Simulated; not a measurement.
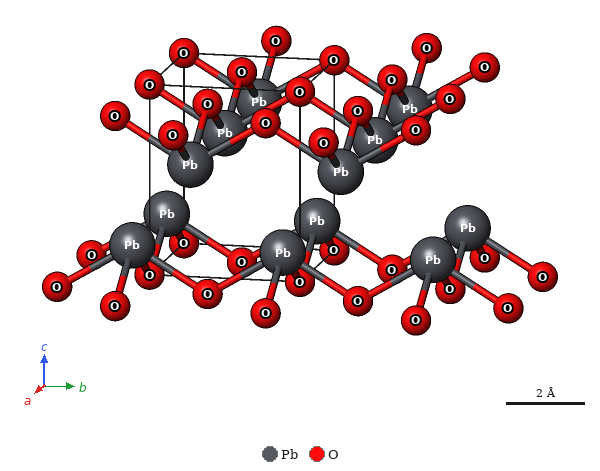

Fig. 1: The starting structure (ball-and-stick view of the cell of the calculation, repeated 2 × 2 × 1, seen slightly off an axis; bonded neighbours outside the cell are drawn too). Near neighbours in the crystal (not all of them lie inside the picture): Pb has 4 O at 2.32 Å; O has 4 Pb at 2.32 Å.

## Run report: PbO, geometry relaxation (part 1 of 2)

- system: PbO (P4/nmm, 4 atoms in the cell)
- method: DFT, PBEsol, dispersion d3bj, plane waves, PAW, no spin polarisation

The structure was built on a prototype by a generator; it need not be a known phase.

Output
```
Engine: dft, x86_64-unknown-linux-gnu
Pseudopotentials: kind: paw
Pseudopotential: Pb, paw, valence charge 14, recommended cutoff 420 eV (normal), Pb.paw
Pseudopotential: O, paw, valence charge 6, recommended cutoff 420 eV (normal), O.paw
Functional definition: PBEsol
  exchange = pbesol_x
  correlation = pbesol_c
Crystal: 4 atoms, lattice volume = 79.327 Å³
Basis set: ecut = 420 eV, 1569 PW (Γ), exchange–correlation on 54×54×72 points (8 copies of the dense FFT grid, shifted against one another)
Bands: 24, of which v1, the nominal top of the filled ones, is band 20 counted from 1 (19 counted from 0)
Symmetry: 16 space group operations
Space group: P4/nmm (ITA 129), of the structure as read, at distance tolerance 4.3e-5 Å
k-points: 60 of 384
Non-local potential: Pb, projectors of the file, l = 0: 2, l = 1: 2, l = 2: 2, l = 3: 2
Non-local potential: O, projectors of the file, l = 0: 2, l = 1: 2, l = 2: 1
PAW form: soft (Blöchl's): semilocal exchange-correlation on the pseudo side does not see the compensation charge
PAW frozen core: Pb, regenerated for the run's functional, and the local potential with it (the file was generated under x = pbe(κ = 0.804, μ = 0.2195149727645171), c = pbe(β = 0.06672455060314922))
PAW frozen core: O, regenerated for the run's functional, and the local potential with it (the file was generated under x = pbe(κ = 0.804, μ = 0.2195149727645171), c = pbe(β = 0.06672455060314922))
PAW one-centre angular grid: Pb, 590 points (default); XC on 64 Gauss nodes
PAW one-centre angular grid: O, 110 points (default); XC on 64 Gauss nodes
Initial density: superposition of atomic densities (neutral atoms: chi_scale 0, normalization atom), corrected by the library's trained network
Initial wavefunctions: pseudopotential atomic-orbital guess
Functional: x = pbesol(κ = 0.804, μ = 0.12345679012345678), c = pbesol(β = 0.046)
SCF iter   1: F=—  HF=-24631.865458 eV  |F-HF|=—  |Δ(HF+E_count)|=         —  Δρ=1.32e-2  dr2=1.35e-1  ethr=1.77e-3  ⟨swp⟩=6.3  Hψ=6625  notcnv=0
preconditioner: auto → Resta (q_TF=auto, 2.434 Å⁻¹)  ε∞=4.0  [insulator: Δε(μ)=1.000 eV  Ē_g=15.213 eV  σ=0.020 eV  W_gap=1.00  n_scr=18 (ndim 8)  ℏωp=26.4 eV  f_vac=0.036  D(μ)=0.00/eV (n_scr^D=0)  ε∞_Penn≈4.0]
SCF iter   2: F=—  HF=-24631.844598 eV  |F-HF|=—  |Δ(HF+E_count)|=   2.09e-2  Δρ=5.73e-3  dr2=2.26e-2  ethr=3.36e-4  ⟨swp⟩=2.4  Hψ=2561  notcnv=0
SCF iter   3: F=—  HF=-24631.839974 eV  |F-HF|=—  |Δ(HF+E_count)|=   4.62e-3  Δρ=9.24e-4  dr2=5.21e-4  ethr=5.65e-5  ⟨swp⟩=2.0  Hψ=2047  notcnv=0
SCF iter   4: F=—  HF=-24631.839964 eV  |F-HF|=—  |Δ(HF+E_count)|=   9.65e-6  Δρ=2.36e-4  dr2=5.00e-5  ethr=1.30e-6  ⟨swp⟩=2.0  Hψ=2530  notcnv=0
SCF iter   5: F=—  HF=-24631.839956 eV  |F-HF|=—  |Δ(HF+E_count)|=   8.49e-6  Δρ=5.29e-5  dr2=3.23e-6  ethr=1.25e-7  ⟨swp⟩=2.0  Hψ=1873  notcnv=0
SCF iter   6: F=—  HF=-24631.839957 eV  |F-HF|=—  |Δ(HF+E_count)|=   9.90e-7  Δρ=2.15e-5  dr2=5.83e-7  ethr=8.08e-9  ⟨swp⟩=2.4  Hψ=2039  notcnv=0
SCF iter   7: F=-24631.839957 eV  HF=-24631.839957 eV  |F-HF|=3.52e-9  |Δ(HF+E_count)|=   1.63e-7  Δρ=3.19e-6  dr2=7.91e-9  ethr=2.50e-10  ⟨swp⟩=5.1  Hψ=7344  notcnv=0
SCF 1 converged in 7 iterations: F = -24631.839957 eV  dr2 = 7.91e-9
  greatest PAW one-centre occupation: 0.983 electrons in one spin orbital (limit 2), on the Pb atom at site 1 (counted from 0), in its partial waves of l = 2
relax step   1: F+E_penalty+E_count = -24631.83995675 eV  Δ(F+E_penalty+E_count) = +0.000e0 eV  max|allowed force component| = 8.357e-3 eV/Å  Δτ_max = 0.0000 Å  P = -1.536 GPa  Ω = 79.327 Å³  (7 SCF iters, dr2 threshold 1.00e-7 eV, accepted)
Crystal: 4 atoms, lattice volume = 73.668 Å³
Basis set: ecut = 420 eV, 1473 PW (Γ), exchange–correlation on 54×54×72 points (8 copies of the dense FFT grid, shifted against one another)
Initial density: handed on by an earlier stage of this run
Initial wavefunctions: those handed on with the density
iter 1 solved again at ethr=6.62e-5 eV; its pass at ethr=3.10e-3 eV (dr2=2.65e-2 eV) is discarded
SCF iter   1: F=—  HF=-24631.869564 eV  |F-HF|=—  |Δ(HF+E_count)|=         —  Δρ=5.95e-3  dr2=2.94e-2  ethr=6.62e-5  ⟨swp⟩=2.0  Hψ=9915  notcnv=0
preconditioner: auto → Resta (q_TF=auto, 2.464 Å⁻¹)  ε∞=4.2  [insulator: Δε(μ)=0.636 eV  Ē_g=15.339 eV  σ=0.020 eV  W_gap=1.00  n_scr=18 (ndim 8)  ℏωp=27.4 eV  f_vac=0.013  D(μ)=0.00/eV (n_scr^D=0)  ε∞_Penn≈4.2]
SCF iter   2: F=—  HF=-24631.862707 eV  |F-HF|=—  |Δ(HF+E_count)|=   6.86e-3  Δρ=2.84e-3  dr2=5.31e-3  ethr=6.62e-5  ⟨swp⟩=3.9  Hψ=2830  notcnv=0
SCF iter   3: F=—  HF=-24631.861685 eV  |F-HF|=—  |Δ(HF+E_count)|=   1.02e-3  Δρ=1.39e-3  dr2=1.15e-3  ethr=1.33e-5  ⟨swp⟩=2.6  Hψ=2761  notcnv=0
SCF iter   4: F=—  HF=-24631.861517 eV  |F-HF|=—  |Δ(HF+E_count)|=   1.68e-4  Δρ=4.08e-4  dr2=1.04e-4  ethr=2.89e-6  ⟨swp⟩=2.0  Hψ=1953  notcnv=0
SCF iter   5: F=—  HF=-24631.861518 eV  |F-HF|=—  |Δ(HF+E_count)|=   1.43e-6  Δρ=8.23e-5  dr2=4.97e-6  ethr=2.59e-7  ⟨swp⟩=2.1  Hψ=1916  notcnv=0
SCF iter   6: F=-24631.861520 eV  HF=-24631.861520 eV  |F-HF|=1.01e-7  |Δ(HF+E_count)|=   1.68e-6  Δρ=1.42e-5  dr2=1.30e-7  ethr=1.00e-9  ⟨swp⟩=5.2  Hψ=7688  notcnv=0
SCF 2 converged in 6 iterations: F = -24631.861520 eV  dr2 = 1.30e-7
relax step   2: F+E_penalty+E_count = -24631.86152015 eV  Δ(F+E_penalty+E_count) = -2.156e-2 eV  max|allowed force component| = 3.027e-1 eV/Å  Δτ_max = 0.0837 Å  P = +0.349 GPa  Ω = 73.668 Å³  energy of the carried Pulay correction = +1.204e-2 eV  (6 SCF iters, dr2 threshold 4.00e-7 eV, accepted)
Crystal: 4 atoms, lattice volume = 75.179 Å³
Basis set: ecut = 420 eV, 1489 PW (Γ), exchange–correlation on 54×54×72 points (8 copies of the dense FFT grid, shifted against one another)
iter 1 solved again at ethr=1.69e-5 eV; its pass at ethr=3.10e-3 eV (dr2=6.76e-3 eV) is discarded
SCF iter   1: F=—  HF=-24631.872540 eV  |F-HF|=—  |Δ(HF+E_count)|=         —  Δρ=3.26e-3  dr2=6.80e-3  ethr=1.69e-5  ⟨swp⟩=2.0  Hψ=9640  notcnv=0
preconditioner: auto → Resta (q_TF=auto, 2.456 Å⁻¹)  ε∞=4.1  [insulator: Δε(μ)=0.954 eV  Ē_g=15.429 eV  σ=0.020 eV  W_gap=1.00  n_scr=18 (ndim 8)  ℏωp=27.1 eV  f_vac=0.020  D(μ)=0.00/eV (n_scr^D=0)  ε∞_Penn≈4.1]
SCF iter   2: F=—  HF=-24631.870858 eV  |F-HF|=—  |Δ(HF+E_count)|=   1.68e-3  Δρ=1.46e-3  dr2=1.16e-3  ethr=1.69e-5  ⟨swp⟩=3.2  Hψ=2849  notcnv=0
SCF iter   3: F=—  HF=-24631.870612 eV  |F-HF|=—  |Δ(HF+E_count)|=   2.46e-4  Δρ=8.32e-4  dr2=4.02e-4  ethr=2.90e-6  ⟨swp⟩=2.7  Hψ=2646  notcnv=0
SCF iter   4: F=—  HF=-24631.870540 eV  |F-HF|=—  |Δ(HF+E_count)|=   7.18e-5  Δρ=2.04e-4  dr2=2.94e-5  ethr=1.00e-6  ⟨swp⟩=2.0  Hψ=1840  notcnv=0
SCF iter   5: F=—  HF=-24631.870540 eV  |F-HF|=—  |Δ(HF+E_count)|=   4.28e-7  Δρ=3.29e-5  dr2=7.90e-7  ethr=7.34e-8  ⟨swp⟩=2.7  Hψ=2654  notcnv=0
SCF iter   6: F=-24631.870541 eV  HF=-24631.870541 eV  |F-HF|=2.06e-8  |Δ(HF+E_count)|=   3.78e-7  Δρ=6.87e-6  dr2=4.31e-8  ethr=1.00e-9  ⟨swp⟩=7.0  Hψ=6940  notcnv=0
SCF 3 converged in 6 iterations: F = -24631.870541 eV  dr2 = 4.31e-8
relax step   3: F+E_penalty+E_count = -24631.87054068 eV  Δ(F+E_penalty+E_count) = -9.021e-3 eV  max|allowed force component| = 9.981e-2 eV/Å  Δτ_max = 0.0394 Å  P = +0.546 GPa  Ω = 75.179 Å³  energy of the carried Pulay correction = +8.737e-3 eV  (6 SCF iters, dr2 threshold 4.00e-7 eV, accepted)
Crystal: 4 atoms, lattice volume = 75.115 Å³
iter 1 solved again at ethr=7.91e-7 eV; its pass at ethr=3.10e-3 eV (dr2=3.17e-4 eV) is discarded
SCF iter   1: F=—  HF=-24631.872823 eV  |F-HF|=—  |Δ(HF+E_count)|=         —  Δρ=6.89e-4  dr2=2.82e-4  ethr=7.91e-7  ⟨swp⟩=2.0  Hψ=10175  notcnv=0
preconditioner: auto → Resta (q_TF=auto, 2.456 Å⁻¹)  ε∞=4.1  [insulator: Δε(μ)=0.915 eV  Ē_g=15.370 eV  σ=0.020 eV  W_gap=1.00  n_scr=18 (ndim 8)  ℏωp=27.1 eV  f_vac=0.019  D(μ)=0.00/eV (n_scr^D=0)  ε∞_Penn≈4.1]
SCF iter   2: F=—  HF=-24631.872778 eV  |F-HF|=—  |Δ(HF+E_count)|=   4.56e-5  Δρ=2.92e-4  dr2=8.55e-5  ethr=7.06e-7  ⟨swp⟩=2.0  Hψ=1849  notcnv=0
SCF iter   3: F=—  HF=-24631.872765 eV  |F-HF|=—  |Δ(HF+E_count)|=   1.26e-5  Δρ=1.88e-4  dr2=2.38e-5  ethr=2.14e-7  ⟨swp⟩=2.5  Hψ=2044  notcnv=0
SCF iter   4: F=—  HF=-24631.872762 eV  |F-HF|=—  |Δ(HF+E_count)|=   3.12e-6  Δρ=3.06e-5  dr2=7.52e-7  ethr=5.96e-8  ⟨swp⟩=3.0  Hψ=2640  notcnv=0
SCF iter   5: F=-24631.872762 eV  HF=-24631.872762 eV  |F-HF|=4.28e-8  |Δ(HF+E_count)|=   3.53e-7  Δρ=7.53e-6  dr2=5.87e-8  ethr=1.00e-9  ⟨swp⟩=6.6  Hψ=6207  notcnv=0
SCF 4 converged in 5 iterations: F = -24631.872762 eV  dr2 = 5.87e-8
relax step   4: F+E_penalty+E_count = -24631.87276244 eV  Δ(F+E_penalty+E_count) = -2.222e-3 eV  max|allowed force component| = 1.362e-2 eV/Å  Δτ_max = 0.0079 Å  P = +0.103 GPa  Ω = 75.115 Å³  energy of the carried Pulay correction = +8.877e-3 eV  (5 SCF iters, dr2 threshold 4.00e-7 eV, accepted)
Crystal: 4 atoms, lattice volume = 74.773 Å³
Basis set: ecut = 420 eV, 1487 PW (Γ), exchange–correlation on 54×54×72 points (8 copies of the dense FFT grid, shifted against one another)
iter 1 solved again at ethr=6.39e-7 eV; its pass at ethr=3.10e-3 eV (dr2=2.55e-4 eV) is discarded
SCF iter   1: F=—  HF=-24631.874407 eV  |F-HF|=—  |Δ(HF+E_count)|=         —  Δρ=6.34e-4  dr2=2.28e-4  ethr=6.39e-7  ⟨swp⟩=2.2  Hψ=10540  notcnv=0
preconditioner: auto → Resta (q_TF=auto, 2.458 Å⁻¹)  ε∞=4.1  [insulator: Δε(μ)=0.913 eV  Ē_g=15.362 eV  σ=0.020 eV  W_gap=1.00  n_scr=18 (ndim 8)  ℏωp=27.2 eV  f_vac=0.016  D(μ)=0.00/eV (n_scr^D=0)  ε∞_Penn≈4.1]
SCF iter   2: F=—  HF=-24631.874384 eV  |F-HF|=—  |Δ(HF+E_count)|=   2.29e-5  Δρ=3.20e-4  dr2=7.28e-5  ethr=5.70e-7  ⟨swp⟩=2.5  Hψ=2575  notcnv=0
SCF iter   3: F=—  HF=-24631.874394 eV  |F-HF|=—  |Δ(HF+E_count)|=   9.16e-6  Δρ=2.43e-4  dr2=3.63e-5  ethr=1.82e-7  ⟨swp⟩=2.8  Hψ=2514  notcnv=0
SCF iter   4: F=—  HF=-24631.874389 eV  |F-HF|=—  |Δ(HF+E_count)|=   5.04e-6  Δρ=3.75e-5  dr2=8.28e-7  ethr=9.07e-8  ⟨swp⟩=2.0  Hψ=1808  notcnv=0
SCF iter   5: F=-24631.874389 eV  HF=-24631.874389 eV  |F-HF|=4.51e-8  |Δ(HF+E_count)|=   4.65e-7  Δρ=8.05e-6  dr2=5.25e-8  ethr=3.63e-10  ⟨swp⟩=7.2  Hψ=7054  notcnv=0
SCF 5 converged in 5 iterations: F = -24631.874389 eV  dr2 = 5.25e-8
relax step   5: F+E_penalty+E_count = -24631.87438911 eV  Δ(F+E_penalty+E_count) = -1.627e-3 eV  max|allowed force component| = 1.103e-2 eV/Å  Δτ_max = 0.0082 Å  P = -0.037 GPa  Ω = 74.773 Å³  energy of the carried Pulay correction = +9.618e-3 eV  (5 SCF iters, dr2 threshold 1.45e-7 eV, accepted)
Crystal: 4 atoms, lattice volume = 74.699 Å³
iter 1 solved again at ethr=2.03e-8 eV; its pass at ethr=3.10e-3 eV (dr2=8.12e-6 eV) is discarded
SCF iter   1: F=—  HF=-24631.874575 eV  |F-HF|=—  |Δ(HF+E_count)|=         —  Δρ=9.46e-5  dr2=4.38e-6  ethr=2.03e-8  ⟨swp⟩=3.0  Hψ=9797  notcnv=0
preconditioner: auto → Resta (q_TF=auto, 2.459 Å⁻¹)  ε∞=4.1  [insulator: Δε(μ)=0.918 eV  Ē_g=15.369 eV  σ=0.020 eV  W_gap=1.00  n_scr=18 (ndim 8)  ℏωp=27.2 eV  f_vac=0.015  D(μ)=0.00/eV (n_scr^D=0)  ε∞_Penn≈4.1]
SCF iter   2: F=—  HF=-24631.874582 eV  |F-HF|=—  |Δ(HF+E_count)|=   6.63e-6  Δρ=5.36e-5  dr2=1.65e-6  ethr=1.10e-8  ⟨swp⟩=1.0  Hψ=1440  notcnv=0
SCF iter   3: F=—  HF=-24631.874582 eV  |F-HF|=—  |Δ(HF+E_count)|=   3.02e-7  Δρ=2.04e-5  dr2=2.72e-7  ethr=4.13e-9  ⟨swp⟩=2.3  Hψ=2132  notcnv=0
SCF iter   4: F=—  HF=-24631.874582 eV  |F-HF|=—  |Δ(HF+E_count)|=   3.24e-8  Δρ=6.84e-6  dr2=2.40e-8  ethr=6.80e-10  ⟨swp⟩=2.0  Hψ=1888  notcnv=0
SCF iter   5: F=-24631.874582 eV  HF=-24631.874582 eV  |F-HF|=9.13e-10  |Δ(HF+E_count)|=   6.56e-9  Δρ=1.12e-6  dr2=7.73e-10  ethr=5.16e-11  ⟨swp⟩=5.9  Hψ=6016  notcnv=0
SCF 6 converged in 5 iterations: F = -24631.874582 eV  dr2 = 7.73e-10
relax step   6: F+E_penalty+E_count = -24631.87458199 eV  Δ(F+E_penalty+E_count) = -1.929e-4 eV  max|allowed force component| = 1.615e-5 eV/Å  Δτ_max = 0.0006 Å  P = +0.000 GPa  Ω = 74.699 Å³  energy of the carried Pulay correction = +9.779e-3 eV  (5 SCF iters, dr2 threshold 2.07e-8 eV, accepted)
Basis set: ecut = 420 eV, 1487 PW (Γ), exchange–correlation on 54×54×64 points (8 copies of the dense FFT grid, shifted against one another)
Initial wavefunctions: pseudopotential atomic-orbital guess (no wavefunctions were taken with the density)
iter 1 solved again at ethr=2.16e-7 eV; its pass at ethr=3.10e-3 eV (dr2=8.66e-5 eV) is discarded
SCF iter   1: F=—  HF=-24631.868341 eV  |F-HF|=—  |Δ(HF+E_count)|=         —  Δρ=3.24e-4  dr2=1.18e-5  ethr=2.16e-7  ⟨swp⟩=4.0  Hψ=11182  notcnv=0
preconditioner: auto → Resta (q_TF=auto, 2.459 Å⁻¹)  ε∞=4.1  [insulator: Δε(μ)=0.917 eV  Ē_g=15.370 eV  σ=0.020 eV  W_gap=1.00  n_scr=18 (ndim 8)  ℏωp=27.2 eV  f_vac=0.016  D(μ)=0.00/eV (n_scr^D=0)  ε∞_Penn≈4.1]
SCF iter   2: F=—  HF=-24631.868315 eV  |F-HF|=—  |Δ(HF+E_count)|=   2.58e-5  Δρ=1.59e-4  dr2=4.55e-6  ethr=2.95e-8  ⟨swp⟩=2.0  Hψ=2640  notcnv=0
SCF iter   3: F=—  HF=-24631.868324 eV  |F-HF|=—  |Δ(HF+E_count)|=   8.60e-6  Δρ=7.44e-5  dr2=5.95e-7  ethr=1.14e-8  ⟨swp⟩=2.0  Hψ=1787  notcnv=0
SCF iter   4: F=—  HF=-24631.868321 eV  |F-HF|=—  |Δ(HF+E_count)|=   2.24e-6  Δρ=3.93e-6  dr2=6.34e-9  ethr=1.49e-9  ⟨swp⟩=2.0  Hψ=2640  notcnv=0
SCF iter   5: F=—  HF=-24631.868321 eV  |F-HF|=—  |Δ(HF+E_count)|=   3.36e-9  Δρ=7.94e-7  dr2=2.51e-10  ethr=1.59e-11  ⟨swp⟩=2.0  Hψ=1841  notcnv=0
SCF iter   6: F=-24631.868321 eV  HF=-24631.868321 eV  |F-HF|=2.18e-11  |Δ(HF+E_count)|=  8.00e-11  Δρ=1.10e-7  dr2=1.07e-11  ethr=1.00e-12  ⟨swp⟩=6.1  Hψ=6175  notcnv=0
SCF 7 converged in 6 iterations: F = -24631.868321 eV  dr2 = 1.07e-11
relax step   7: F+E_penalty+E_count = -24631.86832149 eV  Δ(F+E_penalty+E_count) = +6.261e-3 eV  max|allowed force component| = 5.734e-4 eV/Å  Δτ_max = 0.0000 Å  P = -0.152 GPa  Ω = 74.699 Å³  stress off target by 2.37e-1 GPa  SCF on the basis re-selected at this cell (its energy is not comparable with the rows above)  (6 SCF iters)
basis re-selected at this cell: Δ(F+E_penalty+E_count) = +6.261e-3 eV, ΔP = -0.152 GPa vs the last step (what re-selecting the basis moved, of the pressure what is left beyond the Pulay correction that the steps carried, after the strain that the cell walked since its last selection, with what the two solves' SCF thresholds leave and, on support functions, any second-order correction that the steps lacked; it is no measure of the basis error at this ecutwfc). The dense FFT grid was sized anew with the basis: this SCF ran on 27×27×32 points, the steps before it on 27×27×36, so part of this shift can come from that change (see relax.cell in the input reference). This SCF's stress stands 2.37e-1 GPa from its target on what of the cell is left free (relax.cell.stress_tol is 5.00e-2 GPa) and its largest allowed force component is 5.73e-4 eV/Å (relax.f_tol is 5.00e-3 eV/Å): not within both, so this SCF does not close the relaxation
Crystal: 4 atoms, lattice volume = 74.212 Å³
iter 1 solved again at ethr=3.29e-7 eV; its pass at ethr=3.10e-3 eV (dr2=1.32e-4 eV) is discarded
SCF iter   1: F=—  HF=-24631.869836 eV  |F-HF|=—  |Δ(HF+E_count)|=         —  Δρ=4.38e-4  dr2=1.45e-4  ethr=3.29e-7  ⟨swp⟩=2.6  Hψ=10242  notcnv=0
preconditioner: auto → Resta (q_TF=auto, 2.461 Å⁻¹)  ε∞=4.1  [insulator: Δε(μ)=0.901 eV  Ē_g=15.373 eV  σ=0.020 eV  W_gap=1.00  n_scr=18 (ndim 8)  ℏωp=27.3 eV  f_vac=0.013  D(μ)=0.00/eV (n_scr^D=0)  ε∞_Penn≈4.1]
SCF iter   2: F=—  HF=-24631.869817 eV  |F-HF|=—  |Δ(HF+E_count)|=   1.88e-5  Δρ=2.38e-4  dr2=3.74e-5  ethr=3.29e-7  ⟨swp⟩=2.1  Hψ=2486  notcnv=0
SCF iter   3: F=—  HF=-24631.869776 eV  |F-HF|=—  |Δ(HF+E_count)|=   4.11e-5  Δρ=1.26e-4  dr2=1.01e-5  ethr=9.34e-8  ⟨swp⟩=3.0  Hψ=2709  notcnv=0
SCF iter   4: F=—  HF=-24631.869775 eV  |F-HF|=—  |Δ(HF+E_count)|=   1.31e-6  Δρ=3.37e-5  dr2=7.69e-7  ethr=2.53e-8  ⟨swp⟩=2.0  Hψ=1836  notcnv=0
SCF iter   5: F=-24631.869775 eV  HF=-24631.869775 eV  |F-HF|=2.47e-8  |Δ(HF+E_count)|=   5.91e-8  Δρ=7.64e-6  dr2=3.55e-8  ethr=3.52e-10  ⟨swp⟩=6.6  Hψ=6694  notcnv=0
SCF 8 converged in 5 iterations: F = -24631.869775 eV  dr2 = 3.55e-8
```

The run behind this (4 atoms in its input) needed 28 s (wall time) on 2 threads of Intel Xeon Platinum 8581C (Emerald Rapids), with a peak memory of 0.45 GiB. The command was `dft run input.yaml --threads 2 --pin off --max-ram 5632MiB --backend cpu --events-out ev --progress --plain --runs-dir out`. The host was shared, and the program was a development build.
